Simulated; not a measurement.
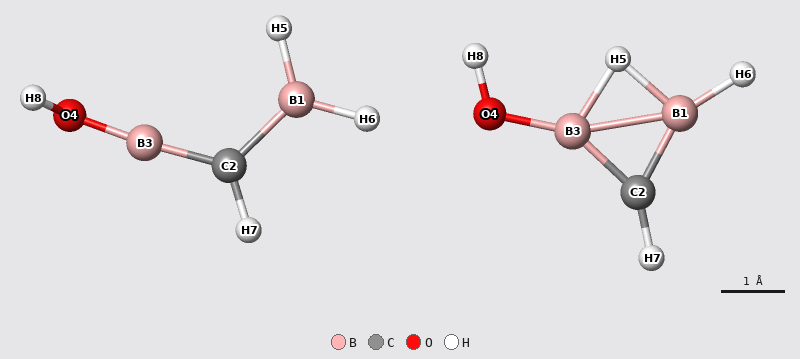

Two geometries of CH$_{4}$B$_{2}$O, drawn at one scale. One is the start of a relaxation, the other its converged end. Style: ball-and-stick. Shown face on.

All numbers below come from RKS PBE0-D4/def2-TZVP. (force threshold 0.005 eV/Å; at most 200 steps)

Question: Which geometry has the lower energy?

Answer: The right one is the relaxed one. The atom that moves furthest after the best rigid fit is H5 (1.10 Å). Largest moves by element: H 1.10 Å, B 0.50 Å, C 0.45 Å, O 0.44 Å. Near-neighbour distances that change, for instance: B3–H5 2.829 → 1.367 Å, B1–B3 2.535 → 1.742 Å, B1–H5 1.176 → 1.323 Å, B1–C2 1.513 → 1.435 Å. New bonds form: B3–H5 (2.83 → 1.37 Å). Bond angles that change, for instance: B1–C2–B3 120.4° → 74.7°, C2–B1–H6 120.2° → 149.9°, C2–B3–O4 173.6° → 148.7°. The energy falls by 45.6 kJ/mol in 18 geometry steps. The largest force component goes from 0.91 to 0.0037 eV/Å. Cost: 35 s on 2 threads of Arm Neoverse V2 (shared host).
